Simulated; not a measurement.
# Simulated STM of Pd(110)-(1x2) missing row, part 4 of 4

What would an STM show on Pd(110)-(1x2) missing row at several biases?

Plane-wave DFT, PBE, built-in PAW (the session's first sound run).

So far, work function, upper face (eV): step 2 (relaxation, PBE) 4.95; step 3 (images and spectra, PBE) 4.97; step 4 (another functional: hamiltonian.xc = "lda") 5.37; step 5 (another functional: hamiltonian.xc = "r2scan") 4.96.

**7. A changed input**

Level of this step: plane-wave DFT, PBE, built-in PAW; Tersoff-Hamann images.

An input spoilt on purpose, to show how the run answers: it repeats the earlier run that gave the images with scf.mixing to algorithm: anderson, beta: 0.001, ndim: 1, and scf.max_iter set to 60; its output block differs too.

Input file input.yaml:

```yaml
crystal:
  lattice:
    - [7.78, 0.0, 0.0]
    - [0.0, 2.7506453788, 0.0]
    - [0.0, 0.0, 22.5012907576]
  atoms:
    - { symbol: Pd, position: [0.0, 0.0, 0.377756107] }
    - { symbol: Pd, position: [0.5, 0.0, 0.377756107] }
    - { symbol: Pd, position: [0.25, 0.5, 0.4388780535] }
    - { symbol: Pd, position: [0.75, 0.5, 0.4388780535] }
    - { symbol: Pd, position: [0.0, 0.0, 0.5004589259] }
    - { symbol: Pd, position: [0.5, 0.0, 0.5039436023] }
    - { symbol: Pd, position: [0.2561257632, 0.5, 0.5654789258] }
    - { symbol: Pd, position: [0.7438742368, 0.5, 0.5654789258] }
    - { symbol: Pd, position: [0.0, 0.0, 0.6210240433] }
kpoints:
  mp_grid: { grid: [8, 22, 1] }
hamiltonian:
  xc: pbe
scf:
  occupations: { method: fermi_dirac, width: 0.05 }
  convergence: { dr2_threshold: 1.0e-09 }
  n_extra_bands: 20
  mixing: { algorithm: anderson, beta: 0.001, ndim: 1 }
  max_iter: 60
efield:
  axis: 3
  dipole_correction: true
  ramp_position: 0.97
  ramp_width: 0.06
output:
  band_densities: [{ e_range: [-0.4, 0] }, { e_range: [0, 0.4] }]
  write_potential: true
  write_density: true
  volumetric_format: npy
```

On the command line:

```console
$ dft run input.yaml --threads 4 --pin off --max-ram 6144MiB --backend cpu --events-out ev --progress --plain --runs-dir out
```

Numbers of over 12 decimals in the logs are rounded to 6 here.

The program printed:

```text
scf.n_extra_bands = 20 over 81 filled bands (N_el = 162.0): the run solves 101 bands
Engine: dft, aarch64-unknown-linux-gnu
Pseudopotentials: kind: paw
Pseudopotential: Pd, paw, valence charge 18, recommended cutoff 420 eV (normal), Pd.paw
Functional definition: PBE
  parameter kappa = 0.804
  parameter beta = 0.066725
  exchange = pbe_x(kappa = kappa, mu = beta*pi^2/3)
  correlation = pbe_c(beta = beta)
Crystal: 9 atoms, lattice volume = 481.528 Å³
Basis set: ecut = 420 eV, 9437 PW (Γ)
Bands: 101, of which v1, the nominal top of the filled ones, is band 81 counted from 1 (80 counted from 0)
Symmetry: 4 space group operations
Space group: Pmm2 (ITA 25), of the structure as read, at distance tolerance 7.8e-5 Å
k-points: 60 of 176
Non-local potential: Pd, projectors of the file, l = 0: 2, l = 1: 2, l = 2: 2, l = 3: 1
PAW form: soft (Blöchl's): semilocal exchange-correlation on the pseudo side does not see the compensation charge
PAW one-centre angular grid: Pd, 590 points (default); XC on 64 Gauss nodes
Initial density: superposition of atomic densities (neutral atoms: chi_scale 0, normalization atom), corrected by the library's trained network
Initial wavefunctions: pseudopotential atomic-orbital guess
Functional: x = pbe(κ = 0.804, μ = 0.219515), c = pbe(β = 0.066725)
SCF iter   1: F=—  HF=-62751.467610 eV  |F-HF|=—  |Δ(HF+E_count)|=         —  Δρ=7.96e-3  dr2=1.00e0  ethr=1.77e-3  p=-0.026 e·Å  D=-9.81e-3 V/Å  ΔV_dip=0.22 eV  dr2_dipole=5.82e-2  V_vac-E_F(+/−)=4.81/4.59 eV  ⟨swp⟩=8.3  Hψ=27949  notcnv=0  defer=243
efield: sawtooth ramp at fractional position 0.9700 (set: `efield.ramp_position`, or a place that a band, a saddle search or an elastic batch's reference lends), width 0.0600; the density the first Hamiltonian is built on has a dipole p = -0.026 e·Å; the dipole correction subtracts the counter field D = -9.81e-3 V/Å, which shifts the + side's vacuum level by +0.22 eV against the − side's; the planar-averaged density in the ramp window peaks in size at 2.7e-6 e/Å³
preconditioner: auto → LDOS  [metal: Δε(μ)=0.002 eV  Ē_g=6.916 eV  σ=0.050 eV  W_gap=0.01  n_scr=68 (ndim 1)  ℏωp=16.1 eV  f_vac=0.651  D(μ)=20.52/eV (n_scr^D=166)  β=0.001 kept]
SCF iter   2: F=—  HF=-62751.474550 eV  |F-HF|=—  |Δ(HF+E_count)|=   6.94e-3  Δρ=8.02e-3  dr2=1.04e0  ethr=6.19e-4  p=-0.026 e·Å  D=-9.80e-3 V/Å  ΔV_dip=0.22 eV  dr2_dipole=5.70e-2  V_vac-E_F(+/−)=4.81/4.59 eV  ⟨swp⟩=1.0  Hψ=7020  notcnv=0  defer=416
SCF iter   3: F=—  HF=-62751.474946 eV  |F-HF|=—  |Δ(HF+E_count)|=   3.96e-4  Δρ=8.01e-3  dr2=1.03e0  ethr=6.19e-4  p=-0.026 e·Å  D=-9.79e-3 V/Å  ΔV_dip=0.22 eV  dr2_dipole=5.69e-2  V_vac-E_F(+/−)=4.81/4.59 eV  ⟨swp⟩=1.0  Hψ=5414  notcnv=0  defer=416
SCF iter   4: F=—  HF=-62751.474896 eV  |F-HF|=—  |Δ(HF+E_count)|=   4.97e-5  Δρ=8.00e-3  dr2=1.03e0  ethr=6.19e-4  p=-0.026 e·Å  D=-9.79e-3 V/Å  ΔV_dip=0.22 eV  dr2_dipole=5.68e-2  V_vac-E_F(+/−)=4.81/4.59 eV  ⟨swp⟩=1.0  Hψ=5414  notcnv=0  defer=416
SCF iter   5: F=—  HF=-62751.474774 eV  |F-HF|=—  |Δ(HF+E_count)|=   1.22e-4  Δρ=8.00e-3  dr2=1.03e0  ethr=6.19e-4  p=-0.026 e·Å  D=-9.78e-3 V/Å  ΔV_dip=0.22 eV  dr2_dipole=5.67e-2  V_vac-E_F(+/−)=4.81/4.59 eV  ⟨swp⟩=1.0  Hψ=5414  notcnv=0  defer=416
SCF iter   6: F=—  HF=-62751.474643 eV  |F-HF|=—  |Δ(HF+E_count)|=   1.31e-4  Δρ=7.99e-3  dr2=1.03e0  ethr=6.19e-4  p=-0.026 e·Å  D=-9.78e-3 V/Å  ΔV_dip=0.22 eV  dr2_dipole=5.66e-2  V_vac-E_F(+/−)=4.81/4.59 eV  ⟨swp⟩=1.0  Hψ=5414  notcnv=0  defer=416
SCF iter   7: F=—  HF=-62751.474522 eV  |F-HF|=—  |Δ(HF+E_count)|=   1.21e-4  Δρ=7.99e-3  dr2=1.03e0  ethr=6.19e-4  p=-0.026 e·Å  D=-9.77e-3 V/Å  ΔV_dip=0.22 eV  dr2_dipole=5.64e-2  V_vac-E_F(+/−)=4.81/4.59 eV  ⟨swp⟩=1.0  Hψ=5414  notcnv=0  defer=416
SCF iter   8: F=—  HF=-62751.474396 eV  |F-HF|=—  |Δ(HF+E_count)|=   1.26e-4  Δρ=7.98e-3  dr2=1.02e0  ethr=6.19e-4  p=-0.026 e·Å  D=-9.76e-3 V/Å  ΔV_dip=0.22 eV  dr2_dipole=5.63e-2  V_vac-E_F(+/−)=4.81/4.59 eV  ⟨swp⟩=1.0  Hψ=5414  notcnv=0  defer=416
SCF iter   9: F=—  HF=-62751.474276 eV  |F-HF|=—  |Δ(HF+E_count)|=   1.20e-4  Δρ=7.97e-3  dr2=1.02e0  ethr=6.19e-4  p=-0.026 e·Å  D=-9.76e-3 V/Å  ΔV_dip=0.22 eV  dr2_dipole=5.62e-2  V_vac-E_F(+/−)=4.81/4.59 eV  ⟨swp⟩=1.0  Hψ=5414  notcnv=0  defer=416
[...]
SCF iter  54: F=—  HF=-62751.469423 eV  |F-HF|=—  |Δ(HF+E_count)|=   8.03e-5  Δρ=7.71e-3  dr2=9.53e-1  ethr=5.89e-4  p=-0.025 e·Å  D=-9.50e-3 V/Å  ΔV_dip=0.21 eV  dr2_dipole=5.12e-2  V_vac-E_F(+/−)=4.82/4.60 eV  ⟨swp⟩=1.0  Hψ=5414  notcnv=0  defer=423
SCF iter  55: F=—  HF=-62751.469285 eV  |F-HF|=—  |Δ(HF+E_count)|=   1.37e-4  Δρ=7.70e-3  dr2=9.51e-1  ethr=5.88e-4  p=-0.025 e·Å  D=-9.50e-3 V/Å  ΔV_dip=0.21 eV  dr2_dipole=5.10e-2  V_vac-E_F(+/−)=4.82/4.60 eV  ⟨swp⟩=1.1  Hψ=5456  notcnv=0  defer=423
SCF iter  56: F=—  HF=-62751.469173 eV  |F-HF|=—  |Δ(HF+E_count)|=   1.12e-4  Δρ=7.70e-3  dr2=9.50e-1  ethr=5.87e-4  p=-0.025 e·Å  D=-9.49e-3 V/Å  ΔV_dip=0.21 eV  dr2_dipole=5.09e-2  V_vac-E_F(+/−)=4.82/4.60 eV  ⟨swp⟩=1.0  Hψ=5416  notcnv=0  defer=423
SCF iter  57: F=—  HF=-62751.469085 eV  |F-HF|=—  |Δ(HF+E_count)|=   8.79e-5  Δρ=7.69e-3  dr2=9.48e-1  ethr=5.86e-4  p=-0.025 e·Å  D=-9.49e-3 V/Å  ΔV_dip=0.21 eV  dr2_dipole=5.08e-2  V_vac-E_F(+/−)=4.82/4.60 eV  ⟨swp⟩=1.0  Hψ=5415  notcnv=0  defer=423
SCF iter  58: F=—  HF=-62751.468755 eV  |F-HF|=—  |Δ(HF+E_count)|=   3.30e-4  Δρ=7.69e-3  dr2=9.47e-1  ethr=5.85e-4  p=-0.025 e·Å  D=-9.48e-3 V/Å  ΔV_dip=0.21 eV  dr2_dipole=5.07e-2  V_vac-E_F(+/−)=4.82/4.60 eV  ⟨swp⟩=14.5  Hψ=28319  notcnv=0
SCF iter  59: F=—  HF=-62751.468652 eV  |F-HF|=—  |Δ(HF+E_count)|=   1.03e-4  Δρ=7.68e-3  dr2=9.45e-1  ethr=5.84e-4  p=-0.025 e·Å  D=-9.48e-3 V/Å  ΔV_dip=0.21 eV  dr2_dipole=5.06e-2  V_vac-E_F(+/−)=4.82/4.60 eV  ⟨swp⟩=2.0  Hψ=13787  notcnv=0
SCF iter  60: F=—  HF=-62751.468550 eV  |F-HF|=—  |Δ(HF+E_count)|=   1.02e-4  Δρ=7.68e-3  dr2=9.44e-1  ethr=5.84e-4  p=-0.025 e·Å  D=-9.47e-3 V/Å  ΔV_dip=0.21 eV  dr2_dipole=5.05e-2  V_vac-E_F(+/−)=4.82/4.60 eV  ⟨swp⟩=2.1  Hψ=13929  notcnv=0
Error: did not converge after 60 iterations: dr2 = 9.44e-1 (threshold 1.00e-9), under the density mixer `anderson`; raise `scf.max_iter`, which need not help a stalled SCF, or adjust the mixing (`scf.mixing`) or, under a smearing, its width (`scf.occupations.width`, in either direction: another width is another result); this SCF holds its density and magnetisation to the symmetry operations that it keeps, and cannot  [...]
```

Elapsed: 4.6 min, on 4 threads of Arm Neoverse V1, shared host; peak memory 2.3 GiB.

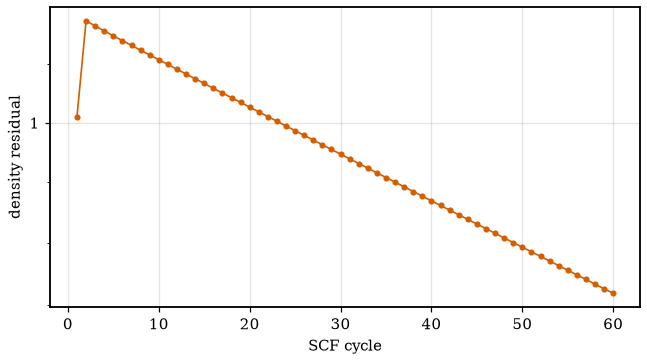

Residual by cycle in this run.

The run stopped without converging, so none of its numbers is a property of the system.

After 60 cycles the residual stands at 0.94, against 0.99 at cycle 31 and a least value of 0.94. The cap of 60 cycles in the input ended the loop.

The program's message: “Error: did not converge after 60 iterations: dr2 = 9.44e-1 (threshold 1.00e-9), under the density mixer `anderson`; raise `scf.max_iter`, which need not help a stalled SCF, or adjust the mixing (`scf. …”

The fault put into the input: mixing far too weak.

**8. What came out**

```json
{
  "work function": "4.97 eV",
  "filled states, sample bias -0.05 V, setpoint the mean density at 3 Å": "corrugation 1.5 Å, highest over Pd",
  "filled states, sample bias -0.05 V, setpoint the mean density at 4.5 Å": "corrugation 1.2 Å, highest over Pd",
  "filled states, sample bias -0.4 V, setpoint the mean density at 3 Å": "corrugation 1.5 Å, highest over Pd",
  "filled states, sample bias -0.4 V, setpoint the mean density at 4.5 Å": "corrugation 1.2 Å, highest over Pd",
  "filled states, sample bias -1.2 V, setpoint the mean density at 3 Å": "corrugation 1.4 Å, highest over Pd",
  "filled states, sample bias -1.2 V, setpoint the mean density at 4.5 Å": "corrugation 1.0 Å, highest over Pd",
  "empty states, sample bias +0.05 V, setpoint the mean density at 3 Å": "corrugation 1.7 Å, highest over Pd",
  "empty states, sample bias +0.05 V, setpoint the mean density at 4.5 Å": "corrugation 1.4 Å, highest over Pd",
  "empty states, sample bias +0.4 V, setpoint the mean density at 3 Å": "corrugation 1.6 Å, highest over Pd",
  "empty states, sample bias +0.4 V, setpoint the mean density at 4.5 Å": "corrugation 1.3 Å, highest over Pd",
  "empty states, sample bias +1.2 V, setpoint the mean density at 3 Å": "corrugation 1.7 Å, highest over Pd",
  "empty states, sample bias +1.2 V, setpoint the mean density at 4.5 Å": "corrugation 1.2 Å, highest over Pd"
}
```

The bright spots lie over Pd in the filled states and over Pd in the empty states, with corrugations from 1.0 to 1.7 Å. Between 3 and 5 Å the density falls as exp(−2κz) with κ from 1.08 to 1.30 Å⁻¹, so the current drops by a factor of 8.6 to 13 per ångström. Windows of 0.1 eV or less hold few states of the mesh, so their images are sensitive to sampling. The Tersoff-Hamann model takes an s-wave tip and leaves out forces between tip and sample. The in-plane cell was held at the value typed in, not relaxed. Spin-orbit coupling is left out, which matters for the bands of elements this heavy.

[Logs are printed without paths, hosts, clocks, repeated set-up lines and the standing remarks that a program may print on its own settings, such as how far it seeks lower states.]

[Hosts, paths, dates, database ids (printed as entryN), source tags and the programs' standing remarks are cut or masked in the printed files.]
